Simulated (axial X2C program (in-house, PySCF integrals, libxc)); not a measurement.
## Relativistic diatomic calculation for IrLi⁻

System: IrLi⁻, single determinant with M_S = 3/2 and |Λ| = 3.
Method: PBE0, spin-free X2C-1e, Ir dyall-acv3z, Li dyall-av3z (cores contracted) (axial X2C program (in-house, PySCF integrals, libxc)).

## Input file
```
{"zs": [77, 3], "q": -1, "bas": ["dyall-acv3z", "dyall-av3z"], "levels": ["PBE0", "HF", "B97-3"], "cc": true, "r0": 2.55, "thr": -2.0, "nmax": 90, "npts": 10, "nst": 2, "ntry": 6}
```

The line is the task of a batch: nuclear charges, charge, bases, the levels to run, a first guess of the distance and further settings. This report covers PBE0 without spin-orbit coupling. The log is that of the reference distance 2.523 Å.

Launched within a batch (the task file carries these settings):
```bash
python <driver script> task.json out
```

## Output
```
spin-free X2C-1e  PBE0
basis functions 238  fitting functions 1129  grid points 5085
iter        total energy     max residual
   1     -17836.399193598     1.28e+01
   2     -17836.953369863     5.91e+00
   3     -17837.033744033     4.20e-01
   4     -17837.037271162     1.26e+00
   5     -17837.054256313     9.89e-02
   6     -17837.054393063     9.17e-02
   7     -17837.055061043     1.37e-02
   8     -17837.055065282     1.13e-02
   9     -17837.055114388     2.35e-03
  10     -17837.055115060     1.14e-03
  11     -17837.055115368     5.35e-04
  12     -17837.055115535     2.07e-04
  13     -17837.055115581     1.14e-04
  14     -17837.055115629     6.57e-05
  15     -17837.055115641     3.79e-05
  16     -17837.055115646     2.48e-05
  17     -17837.055115647     1.06e-05
converged
one-electron -24572.87936190  Coulomb 7042.17427039  exact exchange -87.33613369  xc functional -267.46412261  nuclear repulsion 48.45023215
```

## The points of the curve

```tsv
R (Å)	E (hartree)	dipole (D; origin at the first atom, positive when the second is positive)	highest filled (eV)	lowest empty (eV)
2.372	−17837.053729	−11.65	0.50	1.28
2.447	−17837.054811	−11.29	0.48	1.29
2.523	−17837.055116	−10.97	0.45	1.30
2.611	−17837.054736	−10.63	0.42	1.30
2.700	−17837.053800	−10.31	0.38	1.31
```

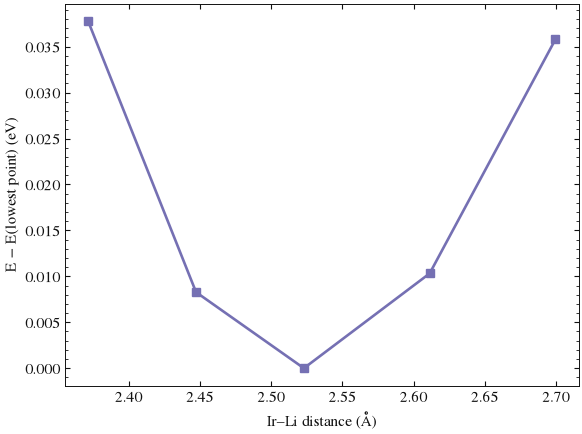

**Figure 1.** Energy at 5 bond lengths, for one set of occupations held fixed; the line joins the points. A polynomial of degree 3 through 5 points gives rₑ = 2.520 Å, ωₑ = 334.9 cm⁻¹ and Bₑ = 0.3920 cm⁻¹. The minimum lies 1.22 eV below Ir⁻ + Li, each computed as one determinant at the same level.

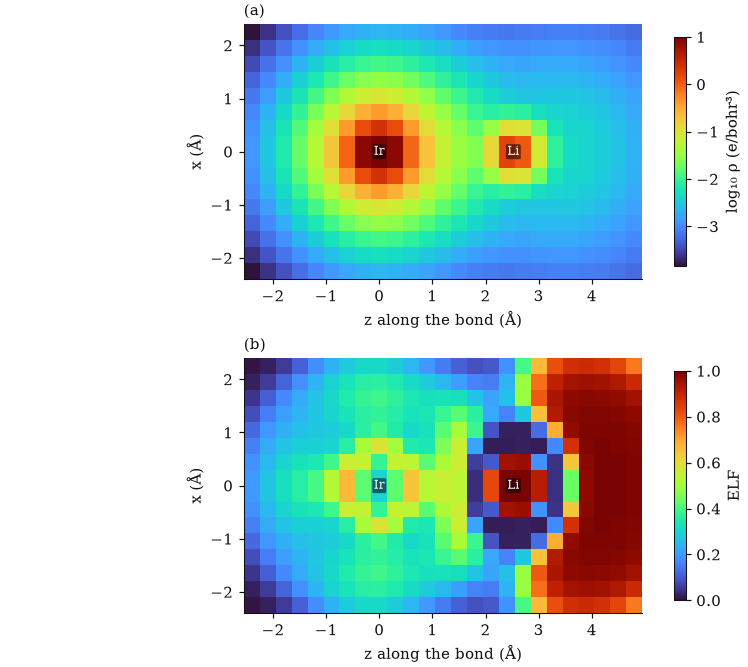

**Figure 2.** (a) electron density on a logarithmic scale; (b) electron localisation function, in a plane that holds the axis, at 2.52 Å, on points 0.3 Å apart (one half computed, the other mirrored); the structure near the nuclei is finer than these points.

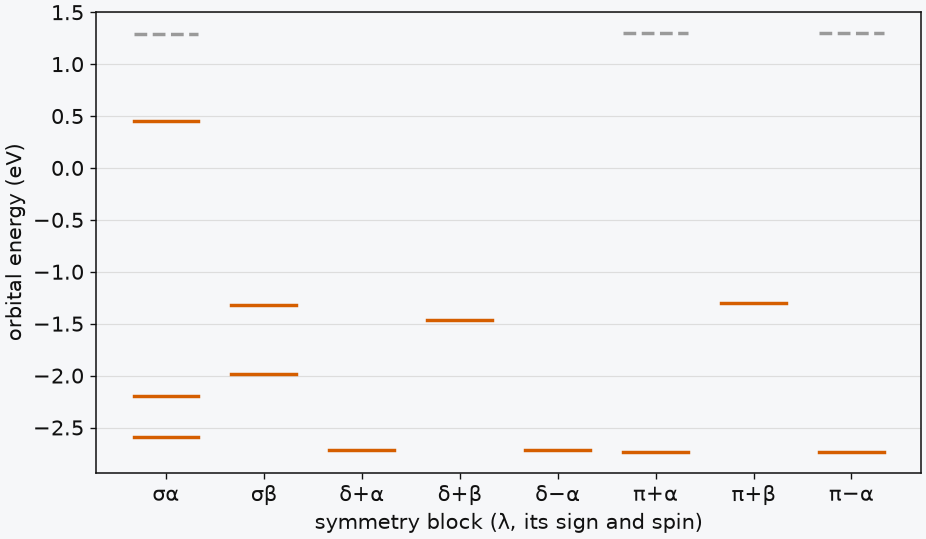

**Figure 3.** Orbital energies near the frontier at 2.52 Å, filled (solid) and empty (dashed); a label such as π−α means λ = −1 and α spin. The highest filled orbital (σα; 39 % Li s, 38 % Li p) lies at 0.45 eV, the lowest empty one (σα; 87 % Li p, 10 % Li s) at 1.30 eV. A filled level above zero is held only by the finite basis .

## Summary

| quantity | value |
| --- | --- |
| outcome | converged; a filled level lies above zero |
| bond length rₑ | 2.520 Å |
| ωₑ | 334.9 cm⁻¹ |
| energy at the minimum | −17837.05511 hartree |
| depth below the fragments | 1.22 eV |
| largest ⟨S²⟩ along the curve | 3.77 |
| hardware | 1 thread of Arm Neoverse V1, 24 GiB of memory available, shared host |
| wall time | 14 s |
| peak memory | 0.77 GiB |

## Remarks

The highest filled level (PBE0, up to 0.50 eV) lies above zero. That is common for anions, where the functional's self-interaction leaves the outer electrons unbound; only the finite basis holds them, so such levels depend on it. Limits: 5 of the 10 points asked for were kept.
